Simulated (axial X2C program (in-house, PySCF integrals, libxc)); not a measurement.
## Run report: SbMg, relativistic diatomic calculation

System: SbMg, single determinant with Ω = 3/2.
Method: PBE0, two-component X2C with atomic mean-field Coulomb and Gaunt terms, Sb dyall-cv3z, Mg dyall-cv3z (cores contracted) (axial X2C program (in-house, PySCF integrals, libxc)).

## Output
```
two-component X2C + atomic mean field  PBE0
basis functions 208  fitting functions 958  grid points 5083
iter        total energy     max residual
   1      -6677.588658516     2.80e+00
   2      -6678.021664164     7.74e-02
   3      -6678.025223333     1.29e-02
   4      -6678.026074928     1.47e-02
   5      -6678.026207266     2.78e-03
   6      -6678.026215649     5.40e-04
   7      -6678.026218062     5.68e-04
   8      -6678.026220727     7.06e-04
   9      -6678.026222126     1.50e-04
  10      -6678.026222270     3.08e-05
  11      -6678.026222283     8.95e-06
  12      -6678.026222284     4.03e-06
converged
one-electron -9401.39452076  Coulomb 2801.34859518  exact exchange -46.32598854  xc functional -141.81194305  nuclear repulsion 113.95371326  atomic mean-field constant -3.79607837
```

## The points of the curve

```
R (Å)   E (hartree)  dipole (D; origin at the first atom, positive when the second is positive)  highest filled (eV)  lowest empty (eV)
2.473  −6678.016496                                                                        3.29                −4.87              −3.14
2.586  −6678.021931                                                                        2.21                −4.84              −3.11
2.671  −6678.024493                                                                        1.84                −4.85              −3.05
2.757  −6678.025872                                                                        1.70                −4.88              −2.99
2.842  −6678.026222                                                                        1.66                −4.91              −2.93
2.942  −6678.025680                                                                        1.67                −4.96              −2.87
3.041  −6678.024421                                                                        1.68                −5.00              −2.81
3.169  −6678.022153                                                                        1.68                −5.06              −2.76
3.325  −6678.019035                                                                        1.63                −5.13              −2.72
3.553  −6678.014638                                                                        1.45                −5.23              −2.68
```

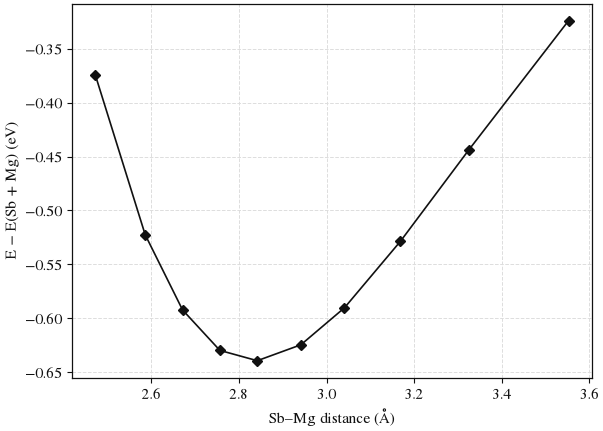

**Figure 1.** Energy at 10 bond lengths, for one set of occupations held fixed; the line joins the points. A polynomial of degree 6 through 9 points gives rₑ = 2.835 Å, ωₑ = 200.6 cm⁻¹, ωₑxₑ = 1.6 cm⁻¹ and Bₑ = 0.1048 cm⁻¹. The minimum lies 0.64 eV below Sb + Mg, each computed as one determinant at the same level.

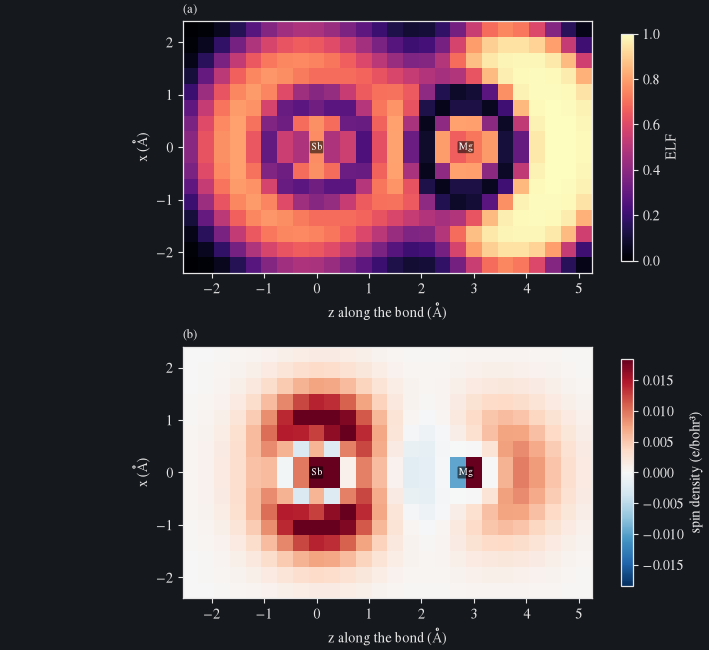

**Figure 2.** (a) electron localisation function; (b) spin density, in a plane that holds the axis, at 2.84 Å, on points 0.3 Å apart (one half computed, the other mirrored); the structure near the nuclei is finer than these points.

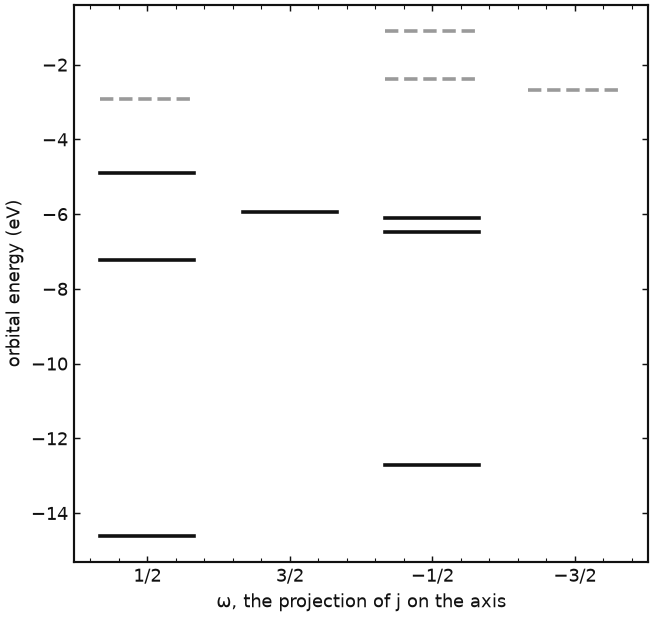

**Figure 3.** Orbital energies near the frontier at 2.84 Å, filled (solid) and empty (dashed). The highest filled spinor (1/2; 39 % Mg s, 29 % Mg p) lies at −4.91 eV, the lowest empty one (1/2; 79 % Sb p, 16 % Mg p) at −2.93 eV.

## The input
```
{"zs": [51, 12], "q": 0, "bas": ["dyall-cv3z", "dyall-cv3z"], "levels": ["PBE0", "HF", "PW91"], "cc": true, "r0": 2.79, "thr": -1.0, "nmax": 90, "npts": 10, "nst": 2, "ntry": 6}
```

The line is the task of a batch: nuclear charges, charge, bases, the levels to run, a first guess of the distance and further settings. This report covers PBE0 with spin-orbit coupling. The log is that of the reference distance 2.842 Å.

Launched within a batch (the task file carries these settings):
```bash
python <driver script> task.json out
```

## Summary

- outcome: converged
- bond length rₑ: 2.835 Å
- ωₑ: 200.6 cm⁻¹
- energy at the minimum: −6678.02623 hartree
- depth below the fragments: 0.64 eV
- hardware: 1 thread of Arm Neoverse V1, 24 GiB of memory available, shared host
- wall time: 13 s
- peak memory: 0.53 GiB
